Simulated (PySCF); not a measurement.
# C₂H₅F₃OSi: core binding energies at several levels of theory, part 2 of 4

PySCF 2.14.0. Atoms count from 0. The steps go on from the part before.

### 5 Core-electron binding energies: PBE0, X2C

The job: settings as JSON, then the geometry in Å.

```
{"job": {"kind": "xps", "xc": "PBE0"}, "charge": 0, "multiplicity": 1}
O      2.559955     1.219055     1.045568
Si     2.066363     0.691978    -0.449878
C      0.609152    -0.509867    -0.261732
C     -0.623226     0.100423     0.334261
F     -0.341399     0.722540     1.501919
F     -1.572333    -0.799229     0.600321
F     -1.161429     1.022367    -0.470225
H      1.851387     1.497982     1.635129
H      1.650288     1.811808    -1.345100
H      3.204451    -0.050932    -1.051917
H      0.341022    -0.935282    -1.241444
H      0.924226    -1.343120     0.385263
```

Method: delta-SCF UKS PBE0, pcX-2 on the ionised atom, pcseg-1 elsewhere, spin-free X2C.

Standard output:

```text
ground state, core basis on atom 0 (O), 158 functions
  cycle   1  E = -743.57628737  |g| = 1.06e+00
  cycle   2  E = -743.31220897  |g| = 1.63e+00
  cycle   3  E = -743.77163034  |g| = 1.32e-01
  cycle   4  E = -743.77462603  |g| = 5.78e-02
  cycle   5  E = -743.77522552  |g| = 1.08e-02
  cycle   6  E = -743.77524300  |g| = 3.74e-03
  cycle   7  E = -743.77524330  |g| = 4.44e-04
  E(ground) = -743.77477157 Eh
hole in O 1s of atom 0
  cycle   1  E = -723.19457305  |g| = 2.23e+00
  cycle   2  E = -723.08363324  |g| = 1.97e+00
  cycle   3  E = -723.98501901  |g| = 2.53e-01
  cycle   4  E = -724.00098742  |g| = 4.96e-02
  cycle   5  E = -724.00197173  |g| = 1.79e-02
  cycle   6  E = -724.00212683  |g| = 3.85e-03
  cycle   7  E = -724.00213110  |g| = 2.01e-03
  cycle   8  E = -724.00213195  |g| = 5.32e-04
  cycle   9  E = -724.00213249  |g| = 2.01e-04
  E(ion) = -724.00183189 Eh   <S^2> = 0.7577   hole on atom = 1.000   binding energy = 538.049 eV
ground state, core basis on atom 1 (Si), 169 functions
  cycle   1  E = -743.81741981  |g| = 2.14e-01
  cycle   2  E = -743.81705989  |g| = 7.31e-02
  cycle   3  E = -743.81682959  |g| = 7.83e-02
  cycle   4  E = -743.81794002  |g| = 7.11e-03
  cycle   5  E = -743.81794700  |g| = 6.12e-04
  cycle   6  E = -743.81794638  |g| = 1.67e-04
  E(ground) = -743.81757580 Eh
hole in Si 1s of atom 1
  cycle   1  E = -674.93190208  |g| = 4.38e+00
  cycle   2  E = -675.41700054  |g| = 1.86e+00
  cycle   3  E = -675.85137802  |g| = 5.79e-01
  cycle   4  E = -675.96348099  |g| = 2.94e-01
  cycle   5  E = -675.99423756  |g| = 7.47e-02
  cycle   6  E = -675.99671916  |g| = 1.05e-02
  cycle   7  E = -675.99675797  |g| = 5.10e-03
  cycle   8  E = -675.99676869  |g| = 1.08e-03
  cycle   9  E = -675.99676836  |g| = 3.20e-04
  E(ion) = -675.99638891 Eh   <S^2> = 0.7518   hole on atom = 1.000   binding energy = 1845.508 eV
hole in Si 2p of atom 1
  cycle   1  E = -739.54458181  |g| = 1.22e+00
  cycle   2  E = -739.61478339  |g| = 9.00e-01
  cycle   3  E = -739.84007533  |g| = 2.24e-01
  cycle   4  E = -739.85784204  |g| = 9.24e-02
  cycle   5  E = -739.86072403  |g| = 2.36e-02
  cycle   6  E = -739.86098268  |g| = 4.50e-03
  cycle   7  E = -739.86099257  |g| = 1.19e-03
  cycle   8  E = -739.86099202  |g| = 5.58e-04
  cycle   9  E = -739.86099216  |g| = 1.88e-04
  E(ion) = -739.86061594 Eh   <S^2> = 0.7522   hole on atom = 1.002   binding energy = 107.674 eV
  2p3/2 = 107.443 eV   2p1/2 = 108.060 eV
ground state, core basis on atom 2 (C), 158 functions
  cycle   1  E = -743.74584321  |g| = 6.08e-02
  cycle   2  E = -743.74581011  |g| = 2.70e-02
  cycle   3  E = -743.74583371  |g| = 2.56e-02
  cycle   4  E = -743.74595631  |g| = 2.39e-03
  cycle   5  E = -743.74595784  |g| = 4.23e-04
  E(ground) = -743.74544583 Eh
hole in C 1s of atom 2
  cycle   1  E = -732.49769599  |g| = 1.52e+00
  cycle   2  E = -732.09171274  |g| = 1.65e+00
  cycle   3  E = -733.03843155  |g| = 2.99e-01
  cycle   4  E = -733.06271876  |g| = 2.04e-01
  cycle   5  E = -733.04845100  |g| = 1.58e-01
  cycle   6  E = -733.05215511  |g| = 1.01e-01
  cycle   7  E = -733.05325047  |g| = 6.51e-02
  cycle   8  E = -733.05407493  |g| = 2.70e-02
  cycle   9  E = -733.05424819  |g| = 5.14e-03
  cycle  10  E = -733.05425011  |g| = 8.10e-04
  cycle  11  E = -733.05424967  |g| = 3.41e-04
  E(ion) = -733.05376905 Eh   <S^2> = 0.7622   hole on atom = 1.000   binding energy = 290.935 eV
ground state, core basis on atom 3 (C), 158 functions
  cycle   1  E = -743.75656211  |g| = 6.84e-02
  cycle   2  E = -743.75647178  |g| = 4.47e-02
  cycle   3  E = -743.75676013  |g| = 2.11e-02
  cycle   4  E = -743.75683208  |g| = 3.95e-03
  cycle   5  E = -743.75683359  |g| = 4.26e-04
  E(ground) = -743.75663754 Eh
hole in C 1s of atom 3
  cycle   1  E = -732.27811687  |g| = 1.51e+00
  cycle   2  E = -726.57810689  |g| = 3.52e+00
  cycle   3  E = -732.56256165  |g| = 7.62e-01
  cycle   4  E = -732.73573830  |g| = 4.41e-01
  cycle   5  E = -732.80064602  |g| = 9.08e-02
  cycle   6  E = -732.80378791  |g| = 2.38e-02
  cycle   7  E = -732.80400073  |g| = 9.37e-03
  cycle   8  E = -732.80403491  |g| = 2.87e-03
  cycle   9  E = -732.80403989  |g| = 1.38e-03
  cycle  10  E = -732.80404044  |g| = 8.94e-04
  cycle  11  E = -732.80404195  |g| = 2.29e-04
  E(ion) = -732.80385717 Eh   <S^2> = 0.7656   hole on atom = 1.000   binding energy = 298.040 eV
ground state, core basis on atom 4 (F), 158 functions
  cycle   1  E = -743.79340501  |g| = 1.12e-01
  cycle   2  E = -743.79322213  |g| = 5.25e-02
  cycle   3  E = -743.79330652  |g| = 4.71e-02
  cycle   4  E = -743.79361426  |g| = 1.52e-03
  cycle   5  E = -743.79361455  |g| = 5.85e-04
  cycle   6  E = -743.79361465  |g| = 9.43e-05
  E(ground) = -743.79349530 Eh
hole in F 1s of atom 4
  cycle   1  E = -717.42313790  |g| = 2.60e+00
  cycle   2  E = -717.46832288  |g| = 2.05e+00
  cycle   3  E = -718.27422446  |g| = 3.86e-01
  cycle   4  E = -718.29313951  |g| = 2.80e-01
  cycle   5  E = -718.31821890  |g| = 2.02e-02
  cycle   6  E = -718.31832974  |g| = 9.75e-03
  cycle   7  E = -718.31837782  |g| = 1.64e-03
  cycle   8  E = -718.31837849  |g| = 9.29e-04
  cycle   9  E = -718.31837900  |g| = 3.04e-04
  E(ion) = -718.31828006 Eh   <S^2> = 0.7555   hole on atom = 1.000   binding energy = 693.216 eV
```

It took 79 s on 1 thread of Arm Neoverse N1, shared host; peak memory 0.65 GiB.

Binding energies by hole, beside the orbital energy of the ground state; the difference holds orbital relaxation and, for a density functional, its self-interaction error:

```
       hole  stands for                  environment  ΔSCF (eV; 2p as the shell's mean)  −ε (eV)   ⟨S²⟩
  O1s on O0          O0       oxygen bonded to Si, H                             538.05    523.2  0.758
Si1s on Si1         Si1  silicon bonded to C, O, 2 H                            1845.51   1807.4  0.752
Si2p on Si1         Si1  silicon bonded to C, O, 2 H                             107.65    100.3  0.752
  C1s on C2          C2         sp3 CH2 bonded to Si                             290.94    279.1  0.762
  C1s on C3          C3                   CF3 carbon                             298.04    285.4  0.766
  F1s on F4  F4, F5, F6      fluorine of a CF3 group                             693.22    675.8  0.755
```

Each hole run stands for the others of its class of like atoms.

With the spin-orbit splitting: Si1 2p3/2 107.44, 2p1/2 108.06 eV. The table gives each 2p level as the mean over the whole 2p shell (two parts 2p3/2, one part 2p1/2), which differs a little from the single hole in the log.

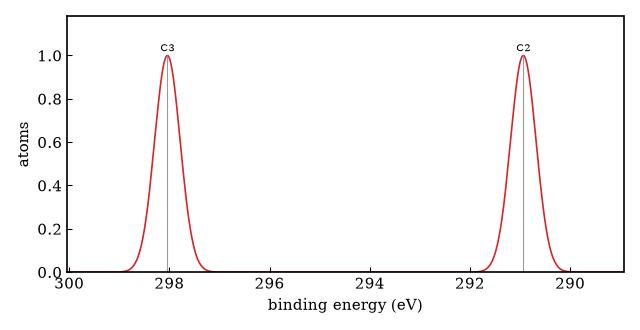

The C1s photoelectron lines, weighted by the number of atoms. Lines are broadened to a width of 0.60 eV (Gaussian).

### 6 Core holes by ΔSCF: PBE, X2C

Same as in step 5 but for these lines:

```diff
@@ -1,2 +1,2 @@
-{"job": {"kind": "xps", "xc": "PBE0"}, "charge": 0, "multiplicity": 1}
+{"job": {"kind": "xps", "xc": "PBE"}, "charge": 0, "multiplicity": 1}
 O      2.559955     1.219055     1.045568
```

With the program's defaults for keys left out, this is: delta-SCF UKS PBE, pcX-2 on the ionised atom, pcseg-1 elsewhere, spin-free X2C.

Standard output:

```text
ground state, core basis on atom 0 (O), 158 functions
  cycle   1  E = -743.51550371  |g| = 1.15e+00
  cycle   2  E = -742.63420334  |g| = 2.43e+00
  cycle   3  E = -743.72767977  |g| = 3.06e-01
  cycle   4  E = -743.74591404  |g| = 1.27e-01
  cycle   5  E = -743.74871347  |g| = 2.69e-02
  cycle   6  E = -743.74884357  |g| = 1.23e-02
  cycle   7  E = -743.74887460  |g| = 2.25e-03
  cycle   8  E = -743.74887639  |g| = 3.61e-04
  E(ground) = -743.74826390 Eh
hole in O 1s of atom 0
  cycle   1  E = -723.17727301  |g| = 2.24e+00
  cycle   2  E = -722.51668661  |g| = 2.38e+00
  cycle   3  E = -723.93221970  |g| = 4.13e-01
  cycle   4  E = -723.97043287  |g| = 2.09e-01
  cycle   5  E = -723.98548533  |g| = 6.91e-02
  cycle   6  E = -723.98691465  |g| = 2.16e-02
  cycle   7  E = -723.98708868  |g| = 4.71e-03
  cycle   8  E = -723.98709727  |g| = 1.48e-03
  cycle   9  E = -723.98709840  |g| = 3.48e-04
  E(ion) = -723.98669602 Eh   <S^2> = 0.7562   hole on atom = 1.000   binding energy = 537.740 eV
ground state, core basis on atom 1 (Si), 169 functions
  cycle   1  E = -743.79178402  |g| = 2.72e-01
  cycle   2  E = -743.79090808  |g| = 9.48e-02
  cycle   3  E = -743.78885781  |g| = 1.37e-01
  cycle   4  E = -743.79230704  |g| = 1.91e-02
  cycle   5  E = -743.79236691  |g| = 2.06e-03
  cycle   6  E = -743.79236840  |g| = 4.64e-04
  E(ground) = -743.79189459 Eh
hole in Si 1s of atom 1
  cycle   1  E = -674.94225505  |g| = 4.42e+00
  cycle   2  E = -674.87430335  |g| = 2.36e+00
  cycle   3  E = -675.51618485  |g| = 1.02e+00
  cycle   4  E = -675.90034187  |g| = 5.53e-01
  cycle   5  E = -675.99411855  |g| = 2.18e-01
  cycle   6  E = -676.01602593  |g| = 4.33e-02
  cycle   7  E = -676.01662163  |g| = 2.44e-02
  cycle   8  E = -676.01684722  |g| = 6.14e-03
  cycle   9  E = -676.01685941  |g| = 1.50e-03
  cycle  10  E = -676.01686016  |g| = 4.65e-04
  E(ion) = -676.01638785 Eh   <S^2> = 0.7514   hole on atom = 1.000   binding energy = 1844.265 eV
hole in Si 2p of atom 1
  cycle   1  E = -739.53055355  |g| = 1.23e+00
  cycle   2  E = -739.31851958  |g| = 1.24e+00
  cycle   3  E = -739.77866566  |g| = 4.06e-01
  cycle   4  E = -739.83839662  |g| = 1.78e-01
  cycle   5  E = -739.84863682  |g| = 5.79e-02
  cycle   6  E = -739.85018480  |g| = 1.71e-02
  cycle   7  E = -739.85031555  |g| = 4.17e-03
  cycle   8  E = -739.85031997  |g| = 1.33e-03
  cycle   9  E = -739.85032148  |g| = 4.64e-04
  E(ion) = -739.84985268 Eh   <S^2> = 0.7514   hole on atom = 1.002   binding energy = 107.268 eV
  2p3/2 = 107.028 eV   2p1/2 = 107.653 eV
ground state, core basis on atom 2 (C), 158 functions
  cycle   1  E = -743.71942153  |g| = 7.69e-02
  cycle   2  E = -743.71908613  |g| = 5.13e-02
  cycle   3  E = -743.71915382  |g| = 5.02e-02
  cycle   4  E = -743.71963370  |g| = 7.44e-03
  cycle   5  E = -743.71964992  |g| = 1.51e-03
  cycle   6  E = -743.71964898  |g| = 3.90e-04
  E(ground) = -743.71899296 Eh
hole in C 1s of atom 2
  cycle   1  E = -732.48718640  |g| = 1.53e+00
  cycle   2  E = -731.35336964  |g| = 2.15e+00
  cycle   3  E = -732.95268194  |g| = 4.94e-01
  cycle   4  E = -732.98944812  |g| = 4.00e-01
  cycle   5  E = -733.04363075  |g| = 7.65e-02
  cycle   6  E = -733.04545935  |g| = 3.95e-02
  cycle   7  E = -733.04598740  |g| = 6.14e-03
  cycle   8  E = -733.04600343  |g| = 1.56e-03
  cycle   9  E = -733.04600361  |g| = 3.15e-04
  E(ion) = -733.04540386 Eh   <S^2> = 0.7601   hole on atom = 1.000   binding energy = 290.443 eV
ground state, core basis on atom 3 (C), 158 functions
  cycle   1  E = -743.72920631  |g| = 8.35e-02
  cycle   2  E = -743.72865007  |g| = 7.09e-02
  cycle   3  E = -743.72931266  |g| = 3.83e-02
  cycle   4  E = -743.72954528  |g| = 8.53e-03
  cycle   5  E = -743.72955988  |g| = 1.42e-03
  cycle   6  E = -743.72956162  |g| = 3.94e-04
  E(ground) = -743.72932191 Eh
hole in C 1s of atom 3
  cycle   1  E = -732.27783394  |g| = 1.52e+00
  cycle   2  E = -717.86690013  |g| = 4.62e+00
  cycle   3  E = -732.14468281  |g| = 1.30e+00
  cycle   4  E = -732.65575065  |g| = 6.59e-01
  cycle   5  E = -732.79681158  |g| = 1.68e-01
  cycle   6  E = -732.80662960  |g| = 5.74e-02
  cycle   7  E = -732.80752980  |g| = 2.93e-02
  cycle   8  E = -732.80783259  |g| = 5.88e-03
  cycle   9  E = -732.80784515  |g| = 3.51e-03
  cycle  10  E = -732.80785025  |g| = 8.65e-04
  cycle  11  E = -732.80784929  |g| = 1.37e-04
  E(ion) = -732.80761786 Eh   <S^2> = 0.7622   hole on atom = 1.000   binding energy = 297.195 eV
ground state, core basis on atom 4 (F), 158 functions
  cycle   1  E = -743.76659382  |g| = 1.40e-01
  cycle   2  E = -743.76580259  |g| = 8.71e-02
  cycle   3  E = -743.76573931  |g| = 8.98e-02
  cycle   4  E = -743.76688810  |g| = 4.23e-03
  cycle   5  E = -743.76688903  |g| = 1.71e-03
  cycle   6  E = -743.76689084  |g| = 1.31e-04
  E(ground) = -743.76673246 Eh
hole in F 1s of atom 4
  cycle   1  E = -717.40695687  |g| = 2.61e+00
  cycle   2  E = -715.34719323  |g| = 2.82e+00
  cycle   3  E = -717.62503194  |g| = 1.20e+00
  cycle   4  E = -718.23199820  |g| = 4.77e-01
  cycle   5  E = -718.28167390  |g| = 2.53e-01
  cycle   6  E = -718.30421481  |g| = 7.54e-02
  cycle   7  E = -718.30635687  |g| = 2.39e-02
  cycle   8  E = -718.30653524  |g| = 5.89e-03
  cycle   9  E = -718.30654756  |g| = 1.15e-03
  cycle  10  E = -718.30654757  |g| = 3.99e-04
  E(ion) = -718.30642850 Eh   <S^2> = 0.7544   hole on atom = 1.000   binding energy = 692.810 eV
```

Run time: 38 s. Hardware: 1 thread of Arm Neoverse N1, shared host; peak memory 0.67 GiB.

The holes in one table. −ε is the ground-state orbital energy:

```
       hole  stands for                  environment  ΔSCF (eV; 2p as the shell's mean)  −ε (eV)   ⟨S²⟩
  O1s on O0          O0       oxygen bonded to Si, H                             537.74    510.8  0.756
Si1s on Si1         Si1  silicon bonded to C, O, 2 H                            1844.27   1784.2  0.751
Si2p on Si1         Si1  silicon bonded to C, O, 2 H                             107.24     94.7  0.751
  C1s on C2          C2         sp3 CH2 bonded to Si                             290.44    269.8  0.760
  C1s on C3          C3                   CF3 carbon                             297.19    275.8  0.762
  F1s on F4  F4, F5, F6      fluorine of a CF3 group                             692.81    661.7  0.754
```

Each hole run stands for the others of its class of like atoms.

With the spin-orbit splitting: Si1 2p3/2 107.03, 2p1/2 107.65 eV. The table gives each 2p level as the mean over the whole 2p shell (two parts 2p3/2, one part 2p1/2), which differs a little from the single hole in the log.

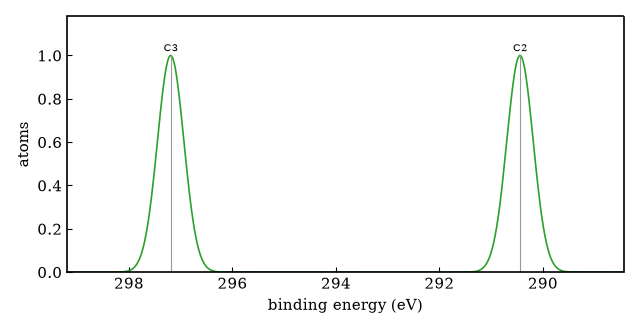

The C1s photoelectron lines, weighted by the number of atoms. Lines are broadened to a width of 0.60 eV (Gaussian).

[end of part 2 of 4]
